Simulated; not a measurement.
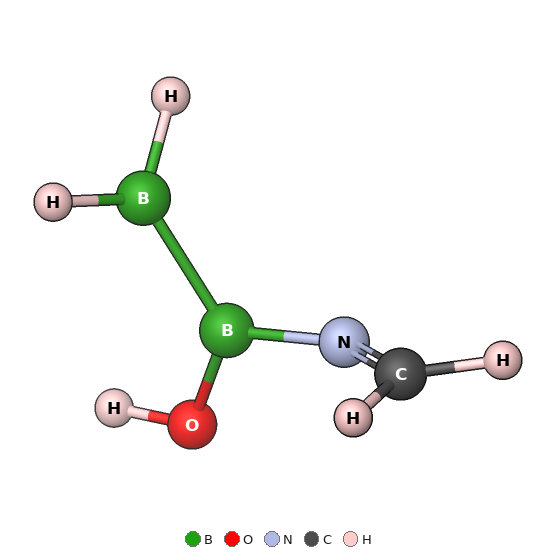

The structure as it stands in the input.

Input:

```yaml
crystal:
  periodic: [false, false, false]
  atoms:
    - {symbol: B, position_ang: [-0.192116, -0.591664, 1.578459]}
    - {symbol: B, position_ang: [0.229012, -0.611925, -0.060315]}
    - {symbol: O, position_ang: [1.119317, -1.472437, -0.658982]}
    - {symbol: N, position_ang: [-0.431676, 0.314700, -0.882563]}
    - {symbol: C, position_ang: [-0.465757, 1.488737, -1.300339]}
    - {symbol: H, position_ang: [-1.231837, -1.017151, 1.993720]}
    - {symbol: H, position_ang: [0.546259, -0.110376, 2.394301]}
    - {symbol: H, position_ang: [1.487696, -2.117196, -0.054134]}
    - {symbol: H, position_ang: [0.300568, 2.236629, -1.056201]}
    - {symbol: H, position_ang: [-1.278366, 1.829485, -1.951045]}
basis:
  gaussian: {orbitals: "6-31G*"}
hamiltonian: {xc: {name: revPBE}}
md: {timestep: 0.5 fs, n_steps: 30, ensemble: nvt_nose_hoover, temperature: 1000, initial_velocities: maxwell_boltzmann, seed: 788}
```

It was started with:

```sh
dft run in.yaml --threads 2 --pin off --events-out ev --progress --plain --max-ram 4352MiB
```

What the program printed (its end):

```
mean field -6005.77894935 eV, -220.7083055256 hartree, gradient 2.5e-5 eV, S^2 0.000000; 1 other end points of the search recorded, 0 dependent functions left out
the calculation of the forces begins
reference -6005.77898239 eV, -220.7083067396 hartree; 18, 18 occupied and 67, 67 virtual orbitals, 984 factors
md step    30: t =    15.00 fs  T =   704.3 K  F+E_penalty+E_count = -6005.77894935 eV  E_kin = 0.728350 eV  conserved = -6005.05608315 eV  (31 SCF iters)
Total energy: -6005.77898239 eV, -220.7083067396 hartree
Atom 0 at    -0.225161    -0.614711     1.648540 Å, force     2.457074     0.346539    -0.791663 eV/Å
Atom 1 at     0.151146    -0.654170    -0.008330 Å, force     1.172341    -0.027527    -1.049972 eV/Å
Atom 2 at     1.168145    -1.416011    -0.750060 Å, force    -1.376279     0.573094     1.528096 eV/Å
Atom 3 at    -0.486500     0.344006    -0.803643 Å, force     0.445007    -2.231232     0.975830 eV/Å
Atom 4 at    -0.392282     1.444769    -1.363380 Å, force    -1.546742     0.806942    -1.735620 eV/Å
Atom 5 at    -1.198602    -0.893228     2.121281 Å, force    -2.400808    -0.596237     0.945733 eV/Å
Atom 6 at     0.602750    -0.219577     2.457571 Å, force    -0.018834    -0.014413    -0.243212 eV/Å
Atom 7 at     1.512056    -2.066728    -0.096916 Å, force     0.046206     0.085047    -0.319400 eV/Å
Atom 8 at     0.314366     2.218891    -1.186805 Å, force     1.339615     0.981661     0.607325 eV/Å
Atom 9 at    -1.105486     1.703308    -2.177439 Å, force    -0.117581     0.076127     0.082883 eV/Å
Dipole moment:     0.058182     0.153773     0.079775 e Å
```

The run converged.

Time and hardware: the run behind this (10 atoms in its input) took 26 s (wall time) on 2 threads of AMD EPYC 9B14. The host was shared, and the program was a development build.
